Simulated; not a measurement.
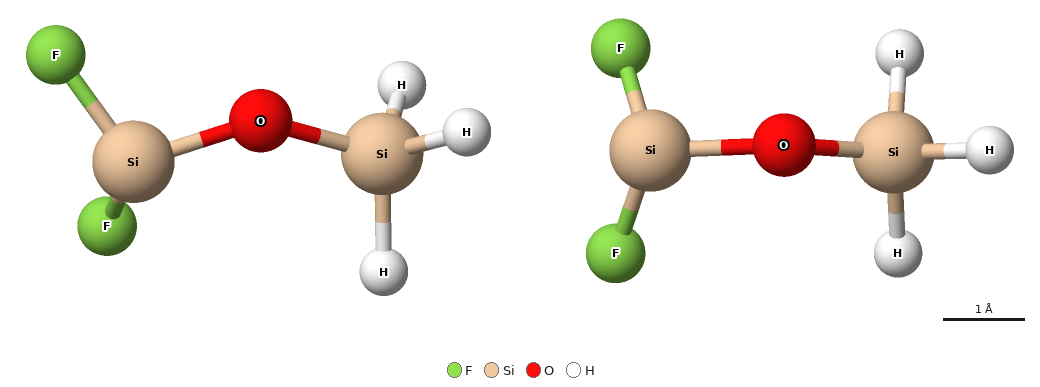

Two geometries of Si$_{2}$H$_{3}$OF$_{2}$ (multiplicity 2) (coarse preliminary run), drawn at one scale. One is the start of a relaxation, the other its converged end. Style: ball-and-stick. Shown face on.

All numbers below come from UKS PBE-D4/def2-SVP. (force threshold 0.03 eV/Å; at most 200 steps)

**Which of the two is the end point?**

The left one is the relaxed one. The start comes from a force field. Over 16 geometry steps the energy falls by 0.266 eV. The largest force component goes from 2.4 to 0.029 eV/Å. The forces were under the threshold at step 5 (counted from 0), but the run went on from there. An F atom moves most after the best rigid fit: 1.03 Å. By element the largest moves are F 1.03 Å, H 0.61 Å, O 0.41 Å, Si 0.15 Å. Among the contacts that change: O–Si 1.613 → 1.691 Å, F–Si 1.571 → 1.632 Å, F–Si 1.588 → 1.637 Å, H–Si 1.470 → 1.499 Å. Bond angles that change, for instance: O–Si–H 110.9° → 107.7°, H–Si–H 107.1° → 110.2°, F–Si–O 111.6° → 108.8°. Among other motions, groups turn about O–Si by about 80°, O–Si by about 30°. The run took roughly 50 core-seconds on a shared host.
